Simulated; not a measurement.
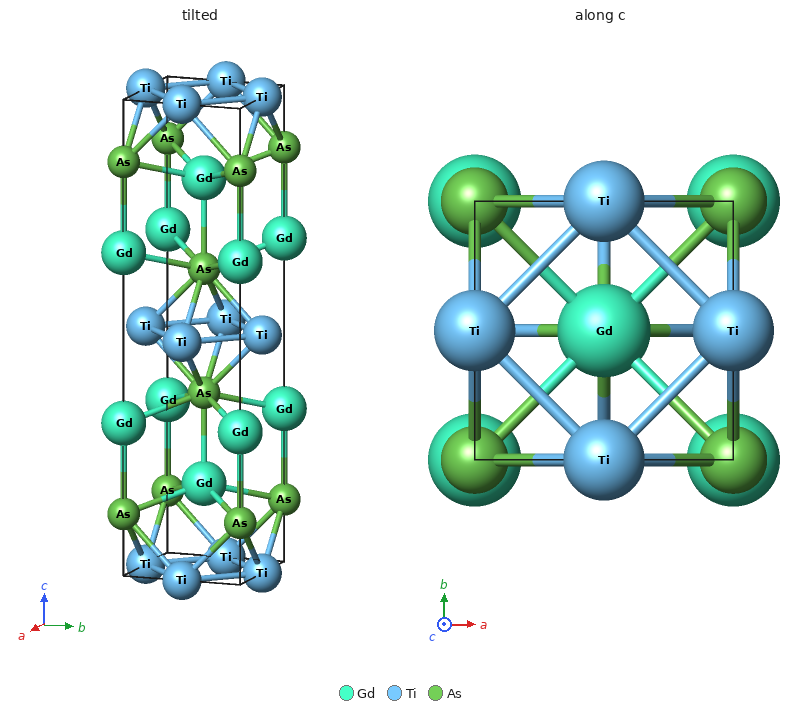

Drawn in the ball-and-stick manner and seen slightly off an axis and along the c axis. The edges of the conventional unit cell are marked. Cell: a = 4.04 Å, b = 4.04 Å, c = 15.77 Å, α = 90.00°, β = 90.00°, γ = 90.00°.

The model is a generated cell, made by putting these elements into a known structure type (the compound may or may not exist in this form); its atoms and cell weren't optimised. The program was used for an electronic-structure calculation on it.

### Caption:

Its composition is GdTiAs. It is body-centred tetragonal, space group I4/mmm (No. 139). Content of the cell: 4 Gd, 4 Ti, 4 As (Z = 4). The coordination shell of Gd holds five As at about 3.0 Å. Each Ti atom is coordinated by four Ti and four As in a distorted cubic arrangement (about 2.9 Å to Ti, 2.9 Å to As). Each As atom has five Gd and four Ti (about 3.0 Å to Gd, 2.9 Å to Ti) around it. The bonds build a three-dimensional framework.

Run with DFT, PAW plane waves, PBE and these settings: a kinetic-energy cutoff of 420 eV, k-points about 0.32 Å⁻¹ apart, Fermi-Dirac smearing of 0.011 eV, collinear spins.

### Which atoms carry magnetic moments in this run, and how do they order?

The state reached is ferromagnetic. Sizes: Gd 7.1 μB and Ti 0.3 μB; net moment 15.7 μB in the run's cell of 6 atoms.

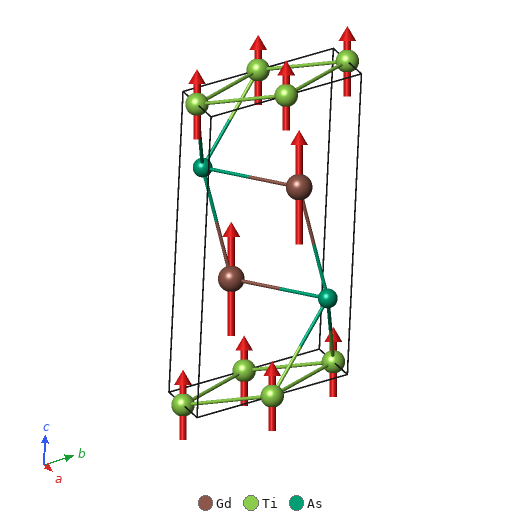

Site moments above 0.25 μB as arrows, small induced ones on non-metal atoms left out (red along the largest or up, blue against, purple across). The run's cell of 6 atoms is drawn, so axes and origin can differ from the first picture.

### Does it come out as a metal, or with a gap?

A metal: bands cross the Fermi level.

### State the Bader charges by element.

Gd +1.19 e; Ti +0.59 e; As -1.78 e.

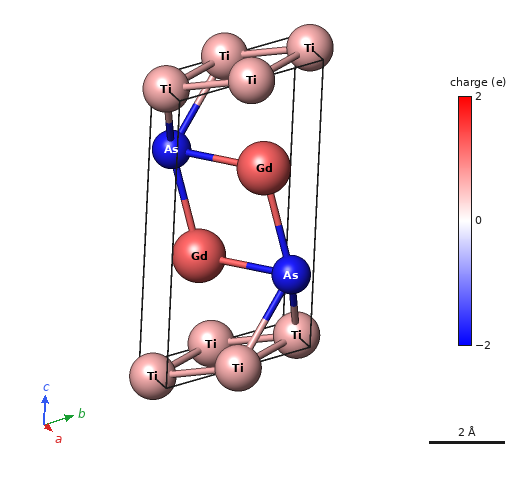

The atoms coloured by those charges. The run's cell of 6 atoms is drawn, so axes and origin can differ from the first picture.

### Can this geometry be taken as optimised?

No. The largest force is 1.16 eV/Å, on As. The pressure is -3.4 GPa, so the cell would contract.

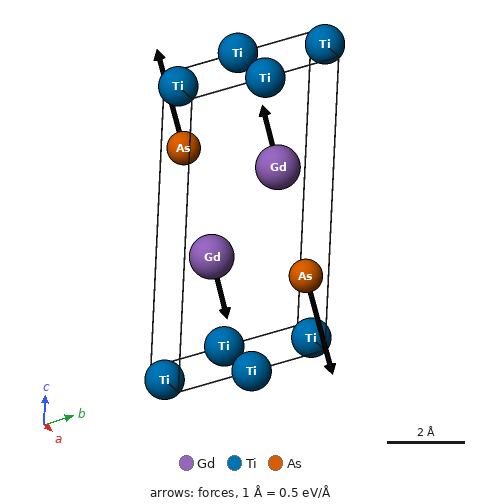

The forces as arrows. The run's cell of 6 atoms is drawn, so axes and origin can differ from the first picture.

The run behind this (6 atoms in its input) took 67 s of wall time on one thread (processor not recorded). The program was a development build.
